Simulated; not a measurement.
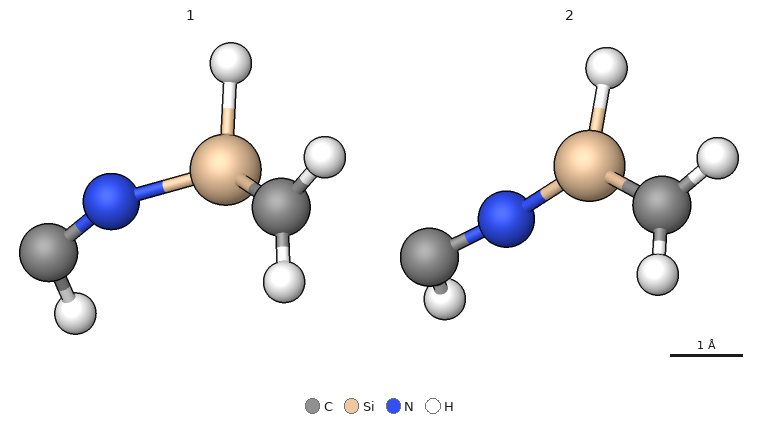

Two geometries of C$_{2}$H$_{4}$NSi (charge −1), drawn at one scale. One is the start of a relaxation, the other its converged end. Style: ball-and-stick. Shown from a free direction.

Method: RKS PBE0-D4/def2-TZVPD. Settings: force threshold 0.005 eV/Å; at most 200 steps.

### Which geometry has the lower energy?

Structure 2 is the relaxed one. After 18 geometry steps the energy has fallen by 0.196 eV. Largest force component: 0.83 eV/Å at the start, 0.0032 eV/Å at the end. The largest moves after the best rigid fit, 0.34 Å, are those of N and H atoms. Largest moves by element: N 0.34 Å, H 0.34 Å, Si 0.34 Å, C 0.09 Å. Some distances before and after: N–Si 1.750 → 1.632 Å, C–Si 1.767 → 1.728 Å, H–Si 1.517 → 1.489 Å, C–H 1.101 → 1.084 Å. Among the angles between lasting bonds that change: C–N–Si 156.5° → 165.9°, N–C–H 116.4° → 108.9°, N–Si–H 104.5° → 110.9°. Cost: 34 s on 2 threads of AMD EPYC 9B45 (shared host).
